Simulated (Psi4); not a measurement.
# C4H8O (ethyl vinyl ether) at revPBE/cc-pVDZ

Aim: the vertical singlet–triplet gap of C4H8O (ethyl vinyl ether) at revPBE/cc-pVDZ, from 2 runs. 

The calculation is run with Psi4 1.11.

2 further runs of the same task are left out: 2 set aside as unsound or not needed.

**1. The molecule**

C4H8O has 13 atoms, charge 0, and is taken as a singlet. As SMILES, `C=COCC`. Geometry: relaxed at PBE0-D4/def2-TZVP. This is one conformer, not always the lowest.

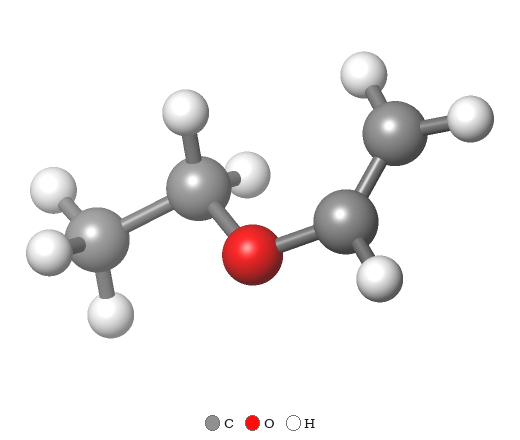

Viewed from a chosen angle; carbon grey, oxygen red, hydrogen white.

**2. Energy and gradient at revPBE/cc-pVDZ**

input.inp reads:

```
memory 1.6 GB

molecule system {
  0 1
  C     -1.483900    -0.016700     1.648800
  C     -0.811000    -1.000500     1.057900
  O      0.079700    -0.912700     0.056400
  C      0.349000     0.382600    -0.445700
  C      1.365300     0.257100    -1.549500
  H     -2.168100    -0.264800     2.447900
  H     -1.385600     1.024600     1.375300
  H     -0.934800    -2.035500     1.359300
  H     -0.583600     0.829500    -0.813200
  H      0.723000     1.016100     0.368600
  H      2.290500    -0.184700    -1.175100
  H      0.984800    -0.372200    -2.356100
  H      1.595100     1.242500    -1.959900
  symmetry c1
}

set globals {
  basis                cc-pVDZ
  puream               true
  e_convergence        1e-09
  d_convergence        1e-08
  scf_type             pk
  dft_radial_points    99
  dft_spherical_points 590
}

result, w = gradient("revpbe", return_wfn=True)
oeprop(w, "QUADRUPOLE", "MULLIKEN_CHARGES", "MAYER_INDICES", title="REVPBE")
print_variables()
```

Run with:

```sh
psi4 -i input.inp -o input.out -n 1
```

input.out:

```text
[...]
  Running in c1 symmetry.
[...]
  Nuclear repulsion =  177.646947595350582
[...]
  Multiplicity = 1
[...]
  Nalpha       = 20
  Nbeta        = 20
[...]
    Number of basis functions: 110
[...]
   @RKS iter   1:  -231.86419011418826   -7.04560e-02   8.61536e-03 DIIS/ADIIS
[...]
   @RKS iter  13:  -232.36773882718830   -5.11591e-13   1.64448e-09 DIIS
[...]
  @RKS Final Energy:  -232.36773882718830
   => Energetics <=
    Nuclear Repulsion Energy =            177.6469475953505821
    One-Electron Energy =                -665.3617583648536993
    Two-Electron Energy =                 288.5753949939848439
    DFT Exchange-Correlation Energy =     -33.2283230516700385
    Empirical Dispersion Energy =           0.0000000000000000
    VV10 Nonlocal Energy =                  0.0000000000000000
    Total Energy =                       -232.3677388271883046
[...]
  -Total Gradient:
     Atom            X                  Y                   Z
    ------   -----------------  -----------------  -----------------
       1        0.008597811069    -0.010545248691    -0.007890559292
       2       -0.001384717920     0.008167020590     0.000194796808
       3       -0.010339507657     0.015647440679     0.008993062635
       4       -0.002018254851    -0.003532694364     0.002912240007
       5        0.000389960447    -0.000702799708    -0.000318003033
       6        0.007722763953     0.002165096447    -0.008884093947
       7       -0.000324223602    -0.011114363415     0.002129762819
       8        0.000753946693     0.011591377361    -0.002645807454
       9        0.009217412251    -0.005598074611     0.003762484321
      10       -0.003671916520    -0.007458103934    -0.007917020193
      11       -0.009711657907     0.004584141064    -0.003308743074
      12        0.003393050290     0.006447252836     0.008531797399
[...]
 Multipole Moments:
 ------------------------------------------------------------------------------------
     Multipole            Electronic (a.u.)      Nuclear  (a.u.)        Total (a.u.)
 ------------------------------------------------------------------------------------
 L = 1.  Multiply by 2.5417464519 to convert [e a0] to [Debye]
 Dipole X            :         -0.8795818            1.0272151            0.1476333
 Dipole Y            :         -2.7538613            3.0330064            0.2791451
 Dipole Z            :          1.4031991           -1.6099315           -0.2067324
 Magnitude           :                                                    0.3774333
 L = 2.  Multiply by 1.3450342976 to convert [e a0^2] to [Debye ang]
 Quadrupole XX       :       -188.5854128          164.6779726          -23.9074402
 Quadrupole XY       :        -32.7739945           33.5013005            0.7273060
[...]
```

Wall time 60 s (1 thread of Intel Xeon Platinum 8488C (Sapphire Rapids), shared host); peak memory 0.6 GiB.

**3. The triplet: a single-point energy at U-revPBE/cc-pVDZ**

job.inp reads:

```
memory 1600 mb

molecule system {
  0 3
  C     -1.483900    -0.016700     1.648800
  C     -0.811000    -1.000500     1.057900
  O      0.079700    -0.912700     0.056400
  C      0.349000     0.382600    -0.445700
  C      1.365300     0.257100    -1.549500
  H     -2.168100    -0.264800     2.447900
  H     -1.385600     1.024600     1.375300
  H     -0.934800    -2.035500     1.359300
  H     -0.583600     0.829500    -0.813200
  H      0.723000     1.016100     0.368600
  H      2.290500    -0.184700    -1.175100
  H      0.984800    -0.372200    -2.356100
  H      1.595100     1.242500    -1.959900
  symmetry c1
}

set {
  reference            uks
  puream               true
  e_convergence        1e-09
  d_convergence        1e-08
  scf_type             pk
  dft_radial_points    99
  dft_spherical_points 590
  maxiter              100
}

energy('revpbe/cc-pVDZ')
```

Run with:

```sh
psi4 -i job.inp -o job.out -n 1
```

job.out:

```text
[...]
  Running in c1 symmetry.
[...]
  Nuclear repulsion =  177.646947595350582
[...]
  Multiplicity = 3
[...]
  Nalpha       = 21
  Nbeta        = 19
[...]
    Number of basis functions: 110
[...]
   @UKS iter   1:  -231.64880491108252    1.44929e-01   8.87149e-03 DIIS/ADIIS
[...]
   @UKS iter  15:  -232.20021014445996   -2.16005e-12   3.09852e-09 DIIS
[...]
   @S^2 Observed:                2.005454059E+00
[...]
    Orbital Energies [Eh]
    ---------------------
    Alpha Occupied:
       1A    -18.819614     2A     -9.960626     3A     -9.910174
       4A     -9.906771     5A     -9.897590     6A     -0.992592
       7A     -0.719485     8A     -0.679924     9A     -0.586712
      10A     -0.511793    11A     -0.453473    12A     -0.438964
      13A     -0.423787    14A     -0.359051    15A     -0.352291
      16A     -0.347432    17A     -0.322530    18A     -0.298383
      19A     -0.289244    20A     -0.230266    21A     -0.022114
    Alpha Virtual:
      22A      0.045414    23A      0.070317    24A      0.074762
      25A      0.089421    26A      0.093478    27A      0.116660
[...]
  @UKS Final Energy:  -232.20021014445996
   => Energetics <=
    Nuclear Repulsion Energy =            177.6469475953505821
    One-Electron Energy =                -665.0888571239290741
    Two-Electron Energy =                 288.5195842386614231
    DFT Exchange-Correlation Energy =     -33.2778848545428758
    Empirical Dispersion Energy =           0.0000000000000000
    VV10 Nonlocal Energy =                  0.0000000000000000
    Total Energy =                       -232.2002101444599589
[...]
 Multipole Moments:
 ------------------------------------------------------------------------------------
     Multipole            Electronic (a.u.)      Nuclear  (a.u.)        Total (a.u.)
 ------------------------------------------------------------------------------------
 L = 1.  Multiply by 2.5417464519 to convert [e a0] to [Debye]
 Dipole X            :         -0.8547347            1.0272151            0.1724804
 Dipole Y            :         -2.5304322            3.0330064            0.5025742
 Dipole Z            :          1.3406788           -1.6099315           -0.2692528
 Magnitude           :                                                    0.5956739
[...]
```

Wall time 68 s (1 thread of Intel Xeon Platinum 8488C (Sapphire Rapids), shared host); peak memory 0.6 GiB.

**4. Outcome**

Level: revPBE/cc-pVDZ.

```
                                        quantity          value
                           singlet: total energy  -232.36774 Eh
                          singlet: dipole moment         0.96 D
                            singlet: HOMO energy       -5.17 eV
                            singlet: LUMO energy        0.34 eV
                          singlet: HOMO–LUMO gap        5.51 eV
               singlet: largest force on an atom     1.070 eV/Å
                           triplet: total energy  -232.20021 Eh
                          triplet: dipole moment         1.51 D
     triplet: HOMO energy (highest over α and β)       -0.60 eV
                                   triplet: ⟨S²⟩          2.005
vertical energy of the triplet above the singlet       4.559 eV
```

In words: At this shape the triplet lies 4.56 eV (440 kJ/mol) above the singlet. The largest force (singlet) is 1.07 eV/Å: the shape isn't a stationary point for this species at this level. Mulliken charges (singlet) run from -0.21 on O3 to +0.10 on C2.
